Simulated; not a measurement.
# Cl-GeGe-Cl chair 3 layers from above and from the side

Cl-GeGe-Cl chair 3 layers; a = 4.146 Å in the plane. This is the relaxed structure, by PBE with D3(BJ) dispersion.

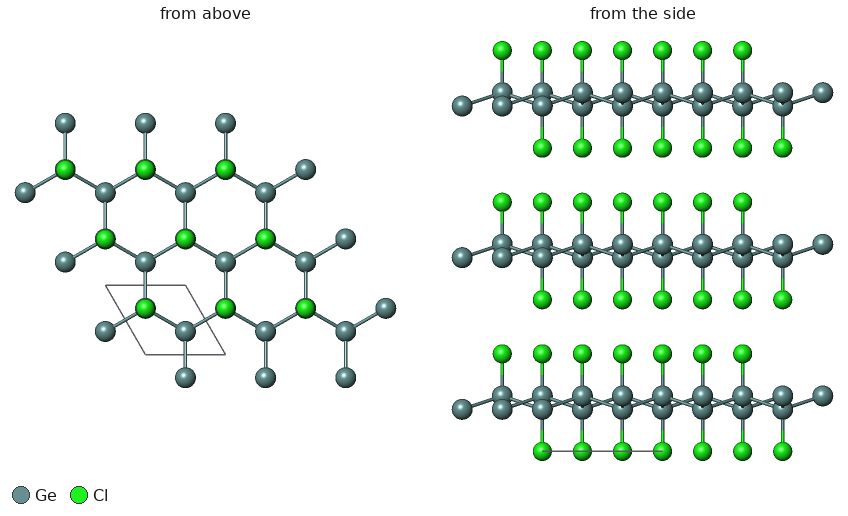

Three layers lie on one another. The gap between them, from the highest nuclei of one to the lowest of the next, measures 2.80 Å, and no bonds cross it. The closest atoms on its two sides are 3.68 Å apart. Around each Ge lie three Ge and one Cl, at the corners of a distorted tetrahedron, 2.18–2.49 Å away.

Cost of the run (cell relaxation, PBE-D3(BJ), GeCl, 12 atoms, k-mesh 12×12×1, cutoff 420 eV): 4.6 min of wall time on 4 threads of Arm Neoverse V1, shared host.
